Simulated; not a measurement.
# In₃GaAs₄: crystal structure

In₃GaAs₄ in the cubic space group P4̄3m, a = 5.997 Å. The picture shows the structure after relaxing cell and atoms with r²SCAN.

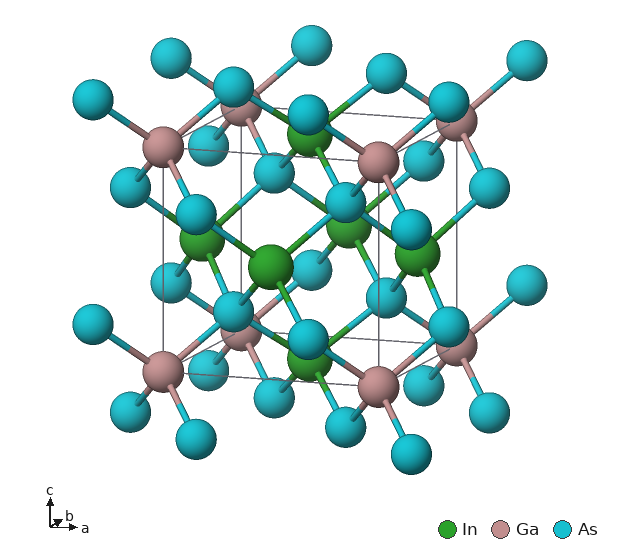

Thin lines mark the conventional cell. Atoms beyond the cell are drawn where they complete the neighbours of those inside.

## Read from the plot

1. How many As atoms surround each In, and how are they arranged?
2. By how many As atoms is Ga surrounded, and in which shape?
3. And seen from As: to which atoms is it bound?

## Answers

1. Four As, at the corners of a tetrahedron, 2.64 Å away.
2. Four As, at the corners of a regular tetrahedron, 2.49 Å away.
3. To one Ga and three In.

This arrangement was built for the calculation; it isn't taken from a measured crystal.

Cost of the run (cell relaxation, r2SCAN, In3GaAs4, 8 atoms, k-mesh 6×6×6, cutoff 500 eV): 78 s of wall time on 4 threads of Intel Xeon at 2.50GHz (Skylake/Cascade Lake), shared host.
